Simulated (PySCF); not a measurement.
## Electronic structure of CH7B2Cl2N (SMILES C[NH2+][BH2-]B(Cl)Cl) in real space

```xyz
13

C    -1.5127    0.1802   -0.5718
N    -0.5574   -0.7442    0.0361
B     0.5894   -0.0274    0.9665
B     1.8017    0.5343   -0.0649
Cl    1.8214    0.0018   -1.7585
Cl    3.1401    1.5363    0.3454
H    -2.2556   -0.3447   -1.1747
H    -2.0147    0.7439    0.2115
H    -0.9684    0.8767   -1.2047
H    -1.0462   -1.4341    0.5984
H    -0.0392   -1.2192   -0.7030
H     0.0323    0.7910    1.6251
H     1.0049   -0.8943    1.6770
```

Geometry: GFN2-xTB.

These are results of CAM-B3LYP/def2-SVPD, SCF density, gas phase (PySCF 2.14.0), not measurements.

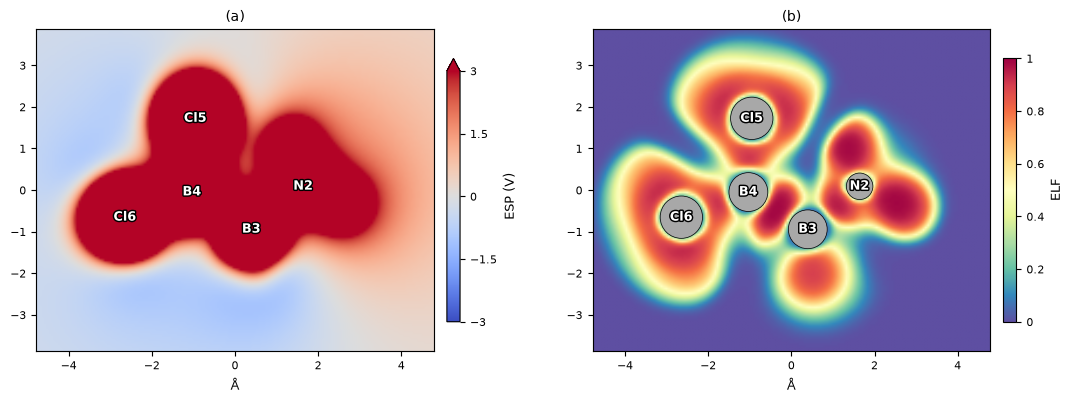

Figure 1. (a) electrostatic potential; (b) electron localisation function on the plane of atoms Cl5, B4 and Cl6. Grey discs cover the atomic cores in the ELF map.

**Interpret the plot.**

- The plane passes through N, B and Cl nuclei.
- B–N (1.64 Å): the ELF peaks at about 0.95 between the atoms, as expected for a shared but strongly polarised pair.
- B–B (1.69 Å): the ELF peaks at about 1 between the atoms: localised, covalent bonding.
- B–Cl (1.72 Å): the ELF peaks at about 0.90 between the atoms, as expected for a polar covalent bond.
- B–Cl (1.78 Å): the ELF peaks at about 0.90 between the atoms, as expected for a shared but strongly polarised pair.
- The ELF also peaks beside Cl6 and Cl5, away from the bonds: lone-pair regions.
- In this plane, outside the dense part of the molecule, the potential is most negative (−1.1 V) near H12, which lies off the plane.

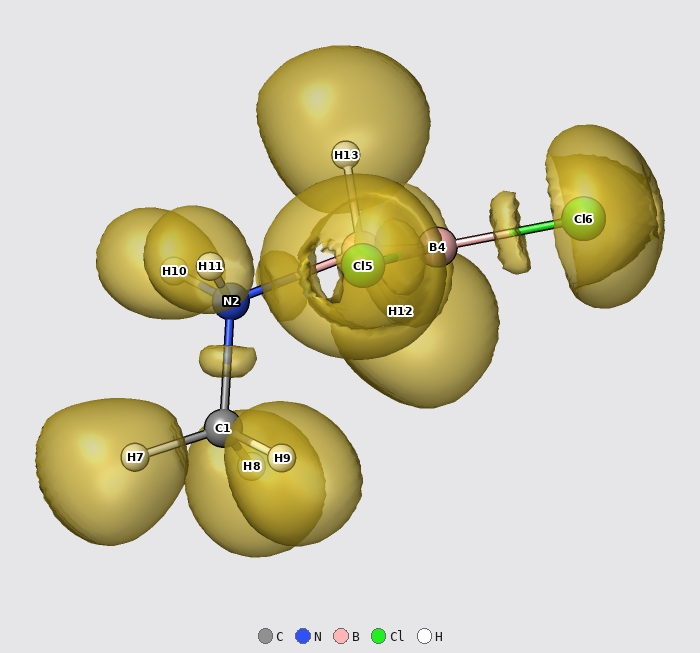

Figure 2. Isosurface of the ELF at 0.85 (yellow), seen at an oblique angle. Core shells and regions of very low density are left out.

**Describe the localisation domains.**

The surface consists of one region between bonded B–B atoms (shared pairs), two regions between bonded B–Cl atoms (shared pairs), one region between bonded B–N atoms (shared pairs), one region between bonded C–N atoms (shared pairs), seven regions around hydrogen nuclei and two rings or bowls of non-bonding electrons around Cl. Profiles from the grid: C–N (1.46 Å): the ELF peaks at about 0.95 between the atoms: a covalent bond.

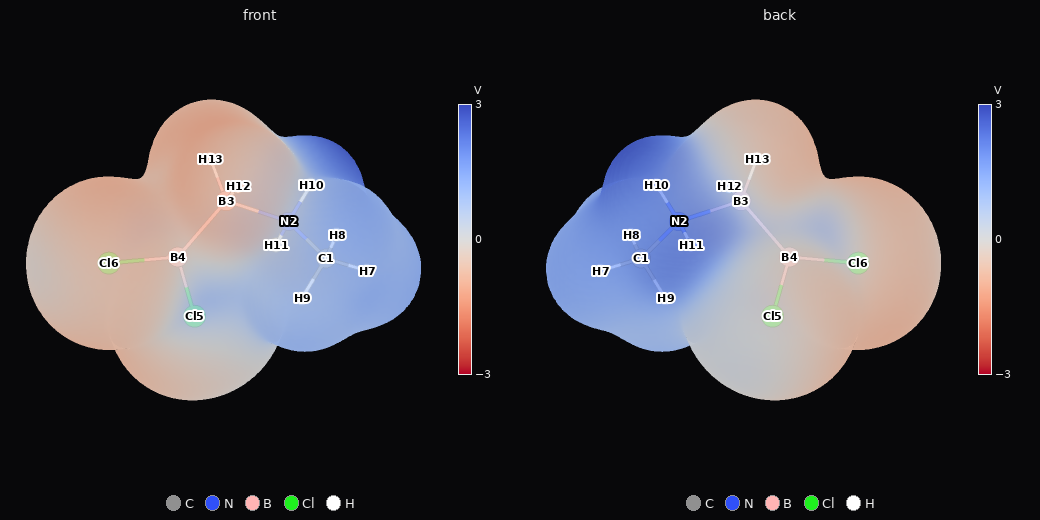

Figure 3. The molecular electrostatic potential painted on the density surface at 0.002 e/bohr³, seen from the front and from behind; red is negative and blue positive.

**Where is the surface potential most negative and most positive?**

The most negative region (about −1.1 V) lies over H12, the most positive (about +2.6 V) over H10.

**What dipole moment does the calculation give?**

Its dipole moment is 5.41 D.

The TDDFT CAM-B3LYP/def2-SVPD run behind this (13 atoms in its input) took 60 s of wall time on one thread of Arm Neoverse N1, with a peak memory of 0.84 GiB. The host was shared with other jobs, which can slow a run.
